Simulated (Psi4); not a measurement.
**C2H3 (SMILES [CH]=C): a first try and a second**

Aim: a single-point energy of C2H3 at OREMP2/heavy-aug-cc-pVDZ (sfX2C, density fitting, density fitting for correlation).

Program for the calculation: Psi4 1.11.

2 further runs of the same task are left out: 2 set aside as unsound or not needed.

**1. Starting point**

The species is C2H3 (5 atoms), meant as a doublet with charge 0. As SMILES, `[CH]=C`. The shape is that of a GFN2-xTB optimisation.

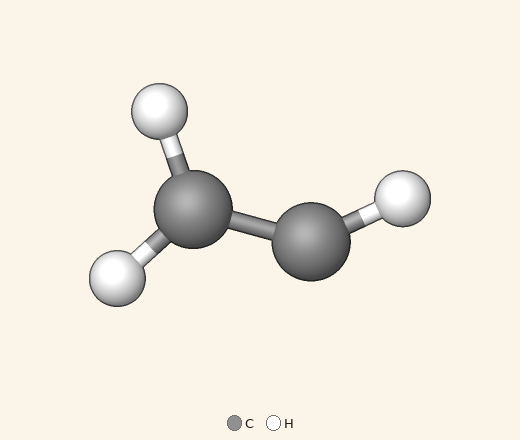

Viewed from a chosen angle; carbon grey, hydrogen white.

**2. First attempt**

File job.dat:

```
memory 1.6 GB

molecule {
  0 2
  C      0.488520    -0.426400     0.565940
  C     -0.135750     0.376760    -0.223760
  H      0.488770    -1.456780     0.834720
  H     -0.941450     0.075310    -0.899950
  H      0.099910     1.431120    -0.276960
  units bohr
  no_reorient
  no_com
}

set basis heavy-aug-cc-pVDZ
set reference rohf
set scf_type df
set freeze_core true
set cc_type df
set maxiter 60
set relativistic x2c

e, wfn = energy('oremp2', return_wfn=True)
print_variables()
```

Command:

```console
$ psi4 -i job.dat -o job.out -n 1
```

job.out:

```text
[...]
  Running in c1 symmetry.
[...]
  Nuclear repulsion =   54.311028457304054
[...]
  Multiplicity = 2
[...]
  Nalpha       = 8
  Nbeta        = 7
[...]
    Number of basis functions: 61
[...]
    WARNING: The X2C and Dirac Hamiltonians have substatially different eigenvalues!
             This is probably caused by the recontraction of the basis set.
[...]
   @DF-ROHF iter   1:   -73.35791892683048    2.65423e+00   1.14146e-02 DIIS
[...]
   @DF-ROHF iter  15:   -73.65246472227059   -2.84217e-12   1.96273e-09 DIIS
[...]
    Orbital Energies [Eh]
    ---------------------
    Doubly Occupied:
       1A    -11.471957     2A    -11.247376     3A     -1.242864
       4A     -1.044072     5A     -0.852825     6A     -0.714485
       7A     -0.708613
    Singly Occupied:
       8A      0.004999
[...]
  @DF-ROHF Final Energy:   -73.65246472227059
   => Energetics <=
    Nuclear Repulsion Energy =             54.3110284573040545
    One-Electron Energy =                -201.1439078358303050
    Two-Electron Energy =                  73.1804146562556639
    Total Energy =                        -73.6524647222705937
[...]
 Multipole Moments:
 ------------------------------------------------------------------------------------
     Multipole            Electronic (a.u.)      Nuclear  (a.u.)        Total (a.u.)
 ------------------------------------------------------------------------------------
 L = 1.  Multiply by 2.5417464519 to convert [e a0] to [Debye]
 Dipole X            :         -2.3315896            1.7638500           -0.5677396
 Dipole Y            :          0.2757933           -0.2481900            0.0276033
 Dipole Z            :         -2.2482928            1.7108900           -0.5374028
 Magnitude           :                                                    0.7822352
[...]
	Warning: cc_lambda option is changed to TRUE
	For this residual convergence, default PCG convergence is:     1.00e-07
[...]
	DF-SCS-MP2 Total Energy (a.u.)     :   -73.85334356063609
	DF-SOS-MP2 Total Energy (a.u.)     :   -73.85100111050156
	DF-SCSN-MP2 Total Energy (a.u.)    :   -73.74546917666247
[...]
	DF-MP2 Total Energy (a.u.)         :   -73.85974797269554
[...]
```

It took 45 s on 1 thread of Intel Xeon Platinum 8259CL at 2.50GHz (Skylake/Cascade Lake), shared host; peak memory 0.19 GiB.

**3. Diagnosis**

The run finished; that doesn't make the result usable.

The fault: the coordinates are read in the wrong unit, so the molecule is scaled by the ratio of bohr to ångström. As the program read them, the closest atoms are 0.56 Å apart, against 1.06 Å in the sound input.

**4. Try two**

File c2h3.dat:

```
memory 1.6 GB

molecule {
  0 2
  C      0.488520    -0.426400     0.565940
  C     -0.135750     0.376760    -0.223760
  H      0.488770    -1.456780     0.834720
  H     -0.941450     0.075310    -0.899950
  H      0.099910     1.431120    -0.276960
  units angstrom
  no_reorient
  no_com
}

set {
  basis        heavy-aug-cc-pVDZ
  reference    rohf
  scf_type     df
  freeze_core  true
  cc_type      df
  relativistic x2c
}

result = energy('oremp2')
```

Command:

```console
$ psi4 -i c2h3.dat -o c2h3.out -n 1
```

c2h3.out:

```text
[...]
  Running in c1 symmetry.
[...]
  Nuclear repulsion =   28.740158547655156
[...]
  Multiplicity = 2
[...]
  Nalpha       = 8
  Nbeta        = 7
[...]
    Number of basis functions: 61
[...]
    WARNING: The X2C and Dirac Hamiltonians have substatially different eigenvalues!
             This is probably caused by the recontraction of the basis set.
[...]
   @DF-ROHF iter   1:   -77.34888535448141   -7.41947e-01   3.69334e-03 DIIS
[...]
   @DF-ROHF iter  12:   -77.41957505633466   -1.49925e-11   9.13456e-09 DIIS
[...]
    Orbital Energies [Eh]
    ---------------------
    Doubly Occupied:
       1A    -11.259004     2A    -11.248365     3A     -1.038098
       4A     -0.772829     5A     -0.631286     6A     -0.580213
       7A     -0.393674
    Singly Occupied:
       8A     -0.130922
[...]
  @DF-ROHF Final Energy:   -77.41957505633466
   => Energetics <=
    Nuclear Repulsion Energy =             28.7401585476551560
    One-Electron Energy =                -160.0595346320194494
    Two-Electron Energy =                  53.8998010280296285
    Total Energy =                        -77.4195750563346792
[...]
 Multipole Moments:
 ------------------------------------------------------------------------------------
     Multipole            Electronic (a.u.)      Nuclear  (a.u.)        Total (a.u.)
 ------------------------------------------------------------------------------------
 L = 1.  Multiply by 2.5417464519 to convert [e a0] to [Debye]
 Dipole X            :         -3.5057245            3.3331934           -0.1725311
 Dipole Y            :          0.3530024           -0.4690111           -0.1160087
 Dipole Z            :         -3.3639998            3.2331135           -0.1308863
 Magnitude           :                                                    0.2456750
[...]
	Warning: cc_lambda option is changed to TRUE
	For this residual convergence, default PCG convergence is:     1.00e-07
[...]
	DF-SCS-MP2 Total Energy (a.u.)     :   -77.66944090245167
	DF-SOS-MP2 Total Energy (a.u.)     :   -77.66961325952151
	DF-SCSN-MP2 Total Energy (a.u.)    :   -77.52021898891560
[...]
	DF-MP2 Total Energy (a.u.)         :   -77.67116121996817
[...]
```

Run time: 30 s. Hardware: 1 thread of Intel Xeon Platinum 8259CL at 2.50GHz (Skylake/Cascade Lake), shared host; peak memory 0.19 GiB.

**5. Outcome**

Level: OREMP2/heavy-aug-cc-pVDZ (sfX2C, density fitting, density fitting for correlation).

```
                                   quantity         value
                               total energy  -77.70361 Eh
correlation energy (2 core orbitals frozen)    -284.0 mEh
```

**Reading.** The first attempt's energy was +104.102 eV off this one.
